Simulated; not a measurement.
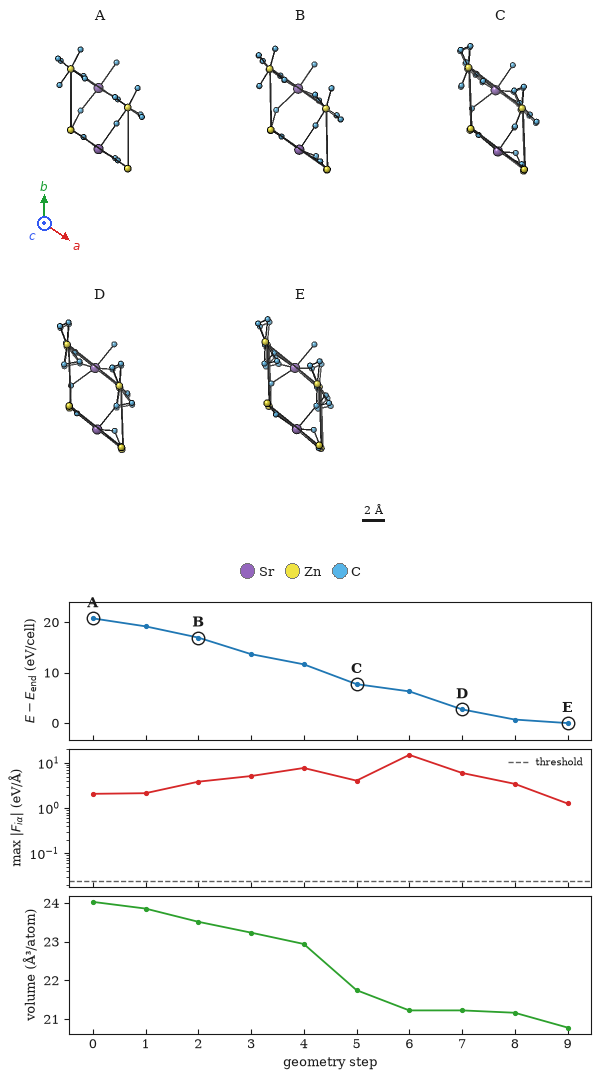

Frames of a relaxation of a crystal of SrZnC6 (a generated structure, set up in P1) (coarse preliminary run), marked on the history of the run. A ball-and-stick model of the cell of the calculation, reduced to other axes, seen along the c axis. Lengths and directions refer to the drawn axes.

Computed with an electronic-structure code, DFT PBE, scalar-relativistic, plane waves, PAW. Settings: plane-wave cutoff 420 eV; k-point mesh 4 × 4 × 4; occupations gaussian; smearing width 0.2 eV; no spin polarisation; cell and atoms relaxed; force threshold 0.025 eV/Å; at most 60 steps.

Describe the path.

The run was cut off at its time limit before the relaxation converged, so the last structure is only a point on the way. The energy falls by 20.784 eV per cell of the calculation in 9 geometry steps. The largest force component goes from 2.1 to 1.3 eV/Å. The pressure goes from −2.83 to 0.11 GPa. The atom that moves furthest relative to the cell is a C atom (1.04 Å along [3 −1 −2]). By element the largest moves are C 1.04 Å, Zn 0.64 Å, Sr 0.20 Å. The volume changes by −13.5 %, with a 6.379 → 6.208 Å (−2.7 %), b 6.386 → 6.249 Å (−2.1 %), c 6.426 → 6.184 Å (−3.8 %), α 117.6° → 112.0°, β 90.8° → 96.1°, γ 119.3° → 124.6°. Near-neighbour distances that change, for instance: C–C 2.762 → 1.315 Å, C–C 2.571 → 1.285 Å, C–C 2.537 → 1.285 Å, C–C 2.743 → 1.686 Å. New bonds form: C–C (2.54 → 1.28 Å), C–C (2.57 → 1.28 Å), C–C (2.76 → 1.31 Å). Bond angles that change, for instance: C–Zn–C 166.0° → 79.5°, C–Zn–C 95.1° → 157.7°, Sr–C–Zn 167.1° → 105.1°. The space group stays P1 (No. 1). From step 0 to 2: a C atom moves most (0.38 Å), volume −2.1 %, energy −3.817 eV per cell of the calculation. From step 2 to 5: C atoms move most (0.41 Å), volume −7.5 %, energy −9.240 eV per cell of the calculation. From step 5 to 7: a C atom moves most (0.35 Å), volume −2.4 %, energy −5.006 eV per cell of the calculation. From step 7 to 9: a C atom moves most (0.30 Å), volume −2.1 %, energy −2.721 eV per cell of the calculation.

| step | E − E(0), meV/atom | largest force component, eV/Å | pressure, GPa | volume, Å³/atom |
| --- | --- | --- | --- | --- |
| 0 | 0.00 | 2.0721 | -2.83 | 24.030 |
| 1 | -198.44 | 2.1388 | -3.10 | 23.857 |
| 2 | -477.17 | 3.8425 | -3.78 | 23.515 |
| 3 | -887.62 | 5.1252 | -3.67 | 23.235 |
| 4 | -1140.66 | 7.7294 | 1.78 | 22.941 |
| 5 | -1632.16 | 4.0544 | -1.02 | 21.747 |
| 6 | -1811.60 | 15.0665 | 5.85 | 21.224 |
| 7 | -2257.94 | 5.9995 | 0.86 | 21.224 |
| 8 | -2510.63 | 3.4425 | 1.90 | 21.163 |
| 9 | -2598.06 | 1.2658 | 0.11 | 20.781 |

The PBE cell relaxation behind this (8 atoms in its input) was stopped at its time limit after 4.3 min of wall time on one thread of Arm Neoverse V2, with a peak memory of 0.5 GiB. Launch command: `dft run input.yaml --threads 1 --pin off --max-ram 2048MiB --backend cpu --events-out ev --progress --plain --runs-dir out`. The host was shared with other jobs. The program was a development build.
